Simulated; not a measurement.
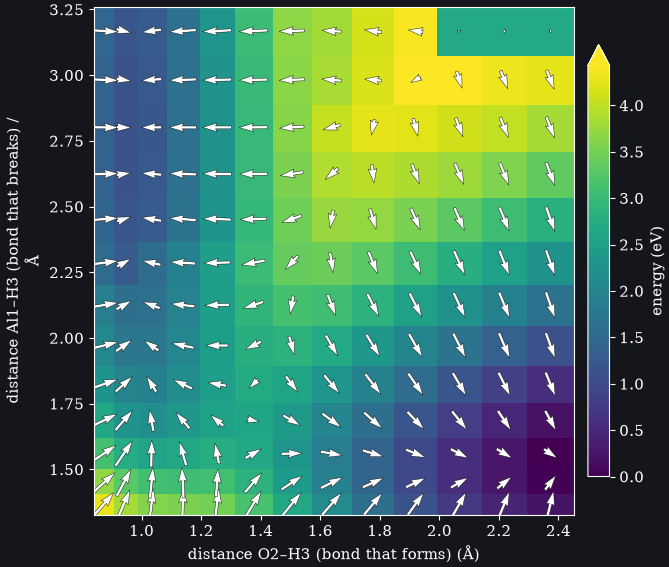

Energy landscape of the reacting system AlH3O2. The first coordinate is: distance O2–H3 (bond that forms); the second: distance Al1–H3 (bond that breaks). Relaxed at each point: all other coordinates. The scan uses a 13 × 13 grid. Points are written as (first, second). All energies are given in eV relative to the lowest grid point. Energies and slopes of some neighbouring points disagree (a jump in structure or state, or too coarse a mesh). The reference is spin-restricted, so regions where a bond is pulled apart into radicals lie too high. Level of theory: RKS PBE0-D4/def2-SVP.

In the figure: one coloured cell a grid point, arrows along the force (downhill), their lengths compressed, one colour for all values above the top of the scale. 

> Summarise what can be read from the map.

The lowest grid point is at (2.373 Å, 1.560 Å). It lies at the edge of the scanned range, so the true minimum may lie outside. Some other grid points that lie below all their computed neighbours, which need not make them true minima: (0.940 Å, 2.801 Å) (1.12 eV higher). The highest grid point, (2.067 Å, 2.982 Å), lies 4.43 eV above the lowest.

The values on the grid:

```
second ↓, first →  0.873  0.940  1.033  1.138  1.253  1.375  1.504  1.638  1.777  1.920  2.067  2.218  2.373
            3.168   1.46   1.19   1.26   1.68   2.30   3.01   3.68   3.82   4.15   4.40   2.67   2.67   2.67
            2.982   1.41   1.14   1.22   1.64   2.27   2.99   3.66   3.86   4.18   4.40   4.43   4.31   4.24
            2.801   1.38   1.12   1.20   1.63   2.26   2.97   3.62   4.04   4.25   4.23   4.11   4.02   3.83
            2.624   1.39   1.13   1.22   1.64   2.27   2.96   3.56   3.91   3.98   3.89   3.78   3.57   3.35
            2.452   1.44   1.18   1.26   1.68   2.29   2.95   3.46   3.76   3.71   3.54   3.31   3.06   2.81
            2.286   1.52   1.26   1.55   1.93   2.47   3.02   3.38   3.44   3.30   3.06   2.78   2.51   2.24
            2.125   1.88   1.60   1.63   1.97   2.46   2.91   3.13   3.07   2.84   2.54   2.23   1.93   1.65
            1.971   2.05   1.75   1.75   2.04   2.45   2.79   2.85   2.67   2.37   2.02   1.68   1.36   1.08
            1.824   2.30   1.97   1.93   2.15   2.47   2.69   2.59   2.31   1.94   1.55   1.19   0.86   0.58
            1.686   2.65   2.29   2.19   2.35   2.56   2.62   2.39   2.02   1.59   1.18   0.80   0.48   0.20
            1.560   3.11   2.72   2.57   2.65   2.76   2.66   2.31   1.87   1.41   0.97   0.59   0.26   0.00
            1.449   3.70   3.28   3.08   3.08   3.09   2.85   2.41   1.91   1.42   0.97   0.59   0.27   0.02
            1.368   4.27   3.84   3.61   3.55   3.49   3.15   2.65   2.11   1.60   1.14   0.75   0.45   0.22
```

The whole map (169 points run) took 26 min on 1 thread of Arm Neoverse V1 (shared host).
